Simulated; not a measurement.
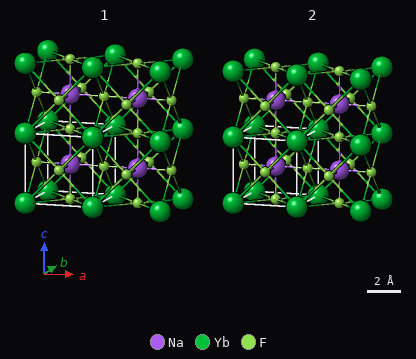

Two geometries of crystalline NaYbF₃ (a generated structure, set up in Pm-3m) (coarse preliminary run), drawn at one scale. One is the start of a relaxation, the other its converged end. A ball-and-stick model of the cell of the calculation, repeated 2 × 1 × 2 with one cell outlined, seen slightly off an axis.

Theory: DFT PBE, scalar-relativistic, plane waves, PAW. Settings: plane-wave cutoff 420 eV; k-point mesh 4 × 4 × 4; occupations gaussian; smearing width 0.1 eV; collinear spin; cell and atoms relaxed; force threshold 0.04 eV/Å; at most 70 steps.

> Which of the two is the end point?

Structure 2 is the relaxed one. Over 4 accepted moves (6 points after the start) the energy falls by 68.2 meV per atom. All forces vanish by symmetry, so only the cell relaxes. The pressure goes from −7.07 to −0.02 GPa. At 2 points the geometry stayed and the basis and grid were re-selected for the new cell (energy shift of 2.9 meV per atom at most each time). The atoms keep their places relative to the cell (all moves are under 0.005 Å). The drawn cell changes as follows: a = b = c 4.363 → 4.119 Å (−5.6 %); the volume changes by −15.9 %. Some distances before and after: F–Yb 3.085 → 2.913 Å, F–Na 2.182 → 2.059 Å. The space group stays Pm-3m (No. 221). The program noted that the starting moments weren't kept. The run took 28 s on 1 thread of Arm Neoverse V2 (shared host), peak memory 0.36 GiB.

Limits of the set-up: 4f states are treated without a Hubbard U.
